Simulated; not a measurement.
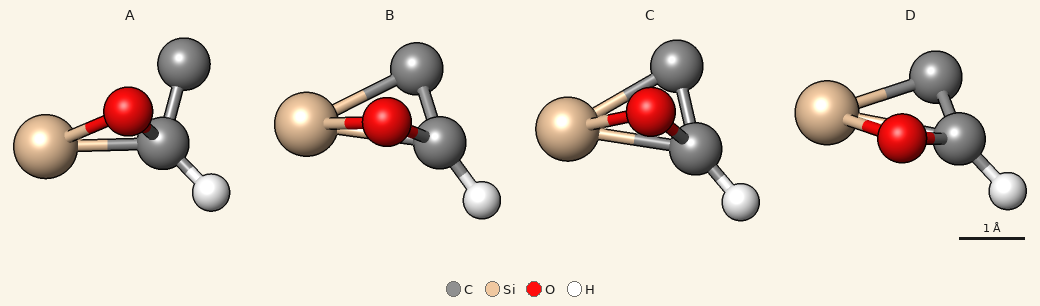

4 geometries from one relaxation of C2HOSi (multiplicity 2), in shuffled order. A ball-and-stick model, seen at a tilt.



These are results of UKS PBE-D4/def2-SVP, not measurements. Settings: force threshold 0.03 eV/Å; at most 250 steps.

Order the frames from highest to lowest energy.

A, C, B, D. They are steps 0, 3, 7, 14, at +62.3 kcal/mol, +35.1 kcal/mol, +19.6 kcal/mol relative to the last. Over 14 geometry steps the energy falls by 62.3 kcal/mol. The largest force component goes from 5.4 to 0.013 eV/Å. A C atom moves most after the best rigid fit: 0.58 Å. By element the largest moves are C 0.58 Å, Si 0.54 Å, O 0.44 Å, H 0.27 Å. Near-neighbour distances that change, for instance: C–Si 2.548 → 1.900 Å, C–O 1.928 → 2.272 Å, C–Si 1.829 → 2.113 Å, C–C 1.324 → 1.383 Å. New bonds form, among them: C–Si (2.55 → 1.90 Å). Among the angles between lasting bonds that change: Si–C–C 106.7° → 61.7°, C–C–O 89.6° → 110.0°, C–O–Si 69.0° → 81.2°. The run took 19 s on 2 threads of Intel Xeon 6975P-C, with other jobs on the host.
